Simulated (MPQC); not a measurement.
**[BH4]− (borohydride): levels of theory compared**

Wanted: a comparison of 6 runs (HF/STO-3G, HF/3-21G, HF/def2-SVP, B3LYP/6-31G*, PBE0/def2-SVP, SVWN5/def2-TZVP) of [BH4]− (borohydride). 

The results are computed with MPQC 2.3.1.

5 further runs of the same task are left out: 5 set aside as unsound or not needed.

## 1. The structure to begin with

[BH4]− has 5 atoms, charge -1, and is taken as a singlet. As SMILES, `[BH4-]`. The shape is that of a GFN2-xTB optimisation.

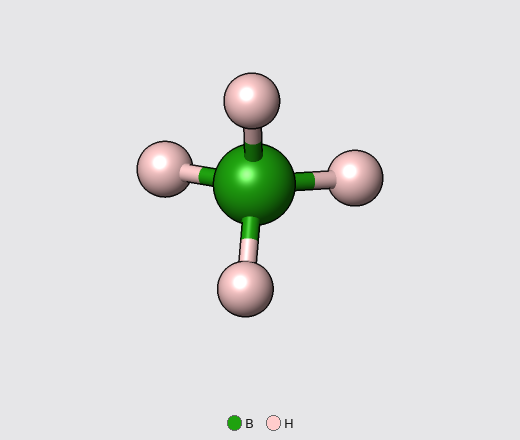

The structure, seen from a chosen angle (boron green, hydrogen pink).

## 2. Energy and gradient at HF/STO-3G (run 1)

File input.in:

```
molecule<Molecule>: (
  symmetry = c1
  unit = angstrom
  { atoms geometry } = {
    B  [ 0.000100     0.000170    -0.000110 ]
    H  [ 0.683660     0.997010     0.217690 ]
    H  [ 0.726340    -0.988490    -0.067070 ]
    H  [ -0.600410     0.139700    -1.063360 ]
    H  [ -0.809690    -0.148380     0.912850 ]
  }
)
basis<GaussianBasisSet>: (
  name = "STO-3G"
  molecule = $:molecule
  basisdir = "."
  puream = yes
)
mpqc: (
  checkpoint = no
  savestate = no
  restart = no
  do_energy = yes
  do_gradient = yes
  optimize = no
  mole<CLHF>: (
    molecule = $:molecule
    basis = $:basis
    total_charge = -1
    memory = 1000000000
    print_evals = yes
    print_npa = yes
    maxiter = 120
    value_accuracy = 1e-08
    guess_wavefunction<CLHF>: (
      molecule = $:molecule
      total_charge = -1
      memory = 1000000000
      value_accuracy = 1e-3
      basis<GaussianBasisSet>: (
        name = "STO-3G"
        molecule = $:molecule
      )
    )
  )
)
```

The basis set STO-3G is read from a file made from the Basis Set Exchange's data (not shown).

Command:

```bash
mpqc input.in > input.out
```

What it wrote:

```text
MPQC: Massively Parallel Quantum Chemistry
[...]
      CLSCF::init: total charge = -1
[...]
      nbasis = 9
[...]
      iter     1 energy =  -26.0912574931 delta = 4.63670e-01
[...]
  LUMO is     6   A =   1.051181
  total scf energy =  -26.5475144124
[...]
Value of the MolecularEnergy:  -26.5475144124
  Gradient of the MolecularEnergy:
      1    0.0003571449
      2    0.0002238432
      3   -0.0001042929
      4    0.0156807469
      5    0.0229493390
      6    0.0050219519
      7    0.0167453487
      8   -0.0229136651
      9   -0.0015328893
     10   -0.0139121554
     11    0.0032554066
     12   -0.0248612443
[...]
      symmetry = c1
[...]
```

Wall time 0.1 s (1 thread of Arm Neoverse V2, shared host).

## 3. Energy and forces at HF/3-21G (run 2)

File job.in:

```
% emacs should use -*- KeyVal -*- mode
molecule<Molecule>: (
   symmetry = c1
   unit = angstrom
   { atoms geometry } = {
      B  [ 0.000100 0.000170 -0.000110 ]
      H  [ 0.683660 0.997010 0.217690 ]
      H  [ 0.726340 -0.988490 -0.067070 ]
      H  [ -0.600410 0.139700 -1.063360 ]
      H  [ -0.809690 -0.148380 0.912850 ]
   }
)
basis<GaussianBasisSet>: (
   name = "3-21G"
   molecule = $:molecule
   basisdir = "."
   puream = yes
)
mpqc: (
   checkpoint = no
   savestate = no
   restart = no
   do_energy = yes
   do_gradient = yes
   optimize = no
   mole<CLHF>: (
      molecule = $:molecule
      basis = $:basis
      total_charge = -1
      memory = 1000000000
      print_evals = yes
      print_npa = yes
      maxiter = 120
      value_accuracy = 1e-08
      guess_wavefunction<CLHF>: (
         molecule = $:molecule
         total_charge = -1
         memory = 1000000000
         value_accuracy = 1e-3
         basis<GaussianBasisSet>: (
            name = "STO-3G"
            molecule = $:molecule
         )
      )
   )
)
```

The basis set 3-21G is read from a file made from the Basis Set Exchange's data (not shown).

Command:

```bash
mpqc -o job.out job.in
```

What it wrote:

```text
MPQC: Massively Parallel Quantum Chemistry
[...]
      CLSCF::init: total charge = -1
[...]
      nbasis = 9
[...]
      iter     1 energy =  -26.0912574931 delta = 4.63670e-01
[...]
  LUMO is     6   A =   0.557929
  total scf energy =  -26.8127223287
[...]
Value of the MolecularEnergy:  -26.8127223287
  Gradient of the MolecularEnergy:
      1    0.0003058816
      2    0.0001561989
      3   -0.0000620551
      4   -0.0029237235
      5   -0.0042088431
      6   -0.0009161308
      7   -0.0030289369
      8    0.0040486813
      9    0.0002859691
     10    0.0024440465
     11   -0.0005483195
     12    0.0041593220
[...]
      symmetry = c1
[...]
```

It took 0.12 s on 1 thread of Arm Neoverse V2, shared host.

Run 3 isn't shown in full; the table further down has it.

## 4. Energy and gradient at B3LYP/6-31G(d) (spherical functions) (run 4)

File input.in:

```
molecule<Molecule>: (
    symmetry = c1
    unit = bohr
    { atoms geometry } = {
        B  [ 0.00018897     0.00032125    -0.00020787 ]
        H  [ 1.29193016     1.88407584     0.41137448 ]
        H  [ 1.37258367    -1.86797538    -0.12674393 ]
        H  [ -1.13461046     0.26399474    -2.00945917 ]
        H  [ -1.53009235    -0.28039756     1.72503649 ]
    }
)
basis<GaussianBasisSet>: (
    name = "6-31G*"
    molecule = $:molecule
    basisdir = "."
    puream = yes
)
mpqc: (
    checkpoint = no
    savestate = no
    restart = no
    do_energy = yes
    do_gradient = yes
    optimize = no
    mole<CLKS>: (
        molecule = $:molecule
        basis = $:basis
        total_charge = -1
        memory = 1000000000
        print_evals = yes
        print_npa = yes
        maxiter = 120
        value_accuracy = 1e-08
        functional<StdDenFunctional>: ( name = "B3LYP" )
        integrator<RadialAngularIntegrator>: ( grid = xfine )
        guess_wavefunction<ExtendedHuckelWfn>: (
            molecule = $:molecule
            total_charge = -1
            multiplicity = 1
            basis<GaussianBasisSet>: (
                name = "STO-3G"
                molecule = $:molecule
            )
        )
    )
)
```

The basis set 6-31G* is read from a file made from the Basis Set Exchange's data (not shown).

Command:

```bash
mpqc -o input.out input.in
```

What it wrote:

```text
MPQC: Massively Parallel Quantum Chemistry
[...]
  CLSCF::init: total charge = -1
[...]
  nbasis = 22
[...]
  Integrated electron density error = -0.000649226781
  iter     1 energy =  -27.0128722607 delta = 1.58641e-01
  Integrated electron density error = -0.000012074712
  iter     2 energy =  -27.2295303324 delta = 5.32338e-02
[...]
  Integrated electron density error = -0.000000006897
  iter     8 energy =  -27.2463603201 delta = 6.65299e-07
  Integrated electron density error = -0.000000006897
  iter     9 energy =  -27.2463603201 delta = 1.67275e-07
  Integrated electron density error = -0.000000006896
  iter    10 energy =  -27.2463603201 delta = 1.79537e-08
[...]
  LUMO is     6   A =   0.419157
  total scf energy =  -27.2463603201
[...]
  Integrated electron density error = -0.000000008455
  Total Gradient:
[...]
Value of the MolecularEnergy:  -27.2463603201
  Gradient of the MolecularEnergy:
      1    0.0003010666
      2    0.0001481030
      3   -0.0000567495
      4   -0.0028782311
      5   -0.0041477482
      6   -0.0009034444
      7   -0.0029825391
      8    0.0039933629
      9    0.0002804967
     10    0.0024046519
     11   -0.0005419916
     12    0.0041131538
[...]
        symmetry = c1
[...]
```

It took 4.2 s on 1 thread of Arm Neoverse V2, shared host.

Run 5 isn't shown in full; the table further down has it.

## 5. Energy and gradient at SVWN5/def2-TZVP (run 6)

File input.in:

```
% BH4
molecule<Molecule>: (
    symmetry = c1
    unit = angstrom
    { atoms geometry } = {
        B  [ 0.000100       0.000170      -0.000110 ]
        H  [ 0.683660       0.997010       0.217690 ]
        H  [ 0.726340      -0.988490      -0.067070 ]
        H  [ -0.600410       0.139700      -1.063360 ]
        H  [ -0.809690      -0.148380       0.912850 ]
    }
)
basis<GaussianBasisSet>: (
    name = "def2-TZVP"
    molecule = $:molecule
    basisdir = "."
    puream = yes
)
mpqc: (
    checkpoint = no
    savestate = no
    restart = no
    do_energy = yes
    do_gradient = yes
    optimize = no
    mole<CLKS>: (
        molecule = $:molecule
        basis = $:basis
        total_charge = -1
        memory = 1000000000
        print_evals = yes
        print_npa = yes
        maxiter = 120
        value_accuracy = 1e-08
        functional<StdDenFunctional>: ( name = "SVWN5" )
        integrator<RadialAngularIntegrator>: ( grid = xfine )
        guess_wavefunction<ExtendedHuckelWfn>: (
            molecule = $:molecule
            total_charge = -1
            multiplicity = 1
            basis<GaussianBasisSet>: (
                name = "STO-3G"
                molecule = $:molecule
            )
        )
    )
)
```

The basis set def2-TZVP is read from a file made from the Basis Set Exchange's data (not shown).

Command:

```bash
mpqc input.in > input.out
```

What it wrote:

```text
MPQC: Massively Parallel Quantum Chemistry
[...]
  CLSCF::init: total charge = -1
[...]
  nbasis = 55
[...]
  Integrated electron density error = -0.000551614500
  iter     1 energy =  -26.6264952164 delta = 4.04519e-02
  Integrated electron density error = -0.000018320844
  iter     2 energy =  -26.8806149740 delta = 2.38451e-02
[...]
  Integrated electron density error = -0.000000022622
  iter     9 energy =  -26.9239927156 delta = 5.93783e-07
  Integrated electron density error = -0.000000022621
  iter    10 energy =  -26.9239927156 delta = 2.78302e-07
  Integrated electron density error = -0.000000022610
  iter    11 energy =  -26.9239927156 delta = 8.50664e-08
[...]
  LUMO is     6   A =   0.223589
  total scf energy =  -26.9239927156
[...]
  Integrated electron density error = -0.000000032009
  Total Gradient:
[...]
Value of the MolecularEnergy:  -26.9239927156
  Gradient of the MolecularEnergy:
      1    0.0003078743
      2    0.0001402675
      3   -0.0000495149
      4   -0.0026255828
      5   -0.0037865267
      6   -0.0008261045
      7   -0.0027125085
      8    0.0036382875
      9    0.0002538210
     10    0.0021781467
     11   -0.0004908669
     12    0.0037346288
[...]
        symmetry = c1
[...]
```

Run time: 7.8 s. Hardware: 1 thread of Arm Neoverse V2, shared host; peak memory 0.19 GiB.

## 6. All runs side by side

| run | level | starting guess | integration grid | energy (Eh) | HOMO energy (eV) | LUMO energy (eV) | HOMO–LUMO gap (eV) | wall time |
| --- | --- | --- | --- | --- | --- | --- | --- | --- |
| 1 | HF/STO-3G | STO-3G | – | -26.547514 | -2.19 | 28.60 | 30.79 | 0.1 s |
| 2 | HF/3-21G | STO-3G | – | -26.812722 | -4.63 | 15.18 | 19.82 | 0.12 s |
| 3 | HF/def2-SVP | huckel STO-3G | – | -26.953825 | -4.94 | 13.10 | 18.04 | 0.34 s |
| 4 | B3LYP/6-31G* (spherical functions) | huckel STO-3G | xfine | -27.246360 | -0.87 | 11.41 | 12.28 | 4.2 s |
| 5 | PBE0/def2-SVP | STO-2G | xfine | -27.178428 | -1.49 | 10.15 | 11.65 | 7.5 s |
| 6 | SVWN5/def2-TZVP | huckel STO-3G | xfine | -26.923993 | -0.65 | 6.08 | 6.74 | 7.8 s |

## 7. What came out

```
                                                    quantity         value
                                         run 6: total energy  -26.92399 Eh
                                          run 6: HOMO energy      -0.65 eV
                                          run 6: LUMO energy       6.08 eV
run 6: HOMO–LUMO gap (to an unbound level, set by the basis)       6.74 eV
                             run 6: largest force on an atom    0.241 eV/Å
```

In words: The HOMO–LUMO gap runs from 6.74 eV (SVWN5/def2-TZVP) to 30.79 eV (HF/STO-3G). The two ends differ in method and basis. The empty levels of an anion lie above zero and hang on the basis. Totals of different functionals can't be ranked against each other. In run 1 the basis is minimal, so the values are rough. All runs together took 20 s, the longest 7.8 s.
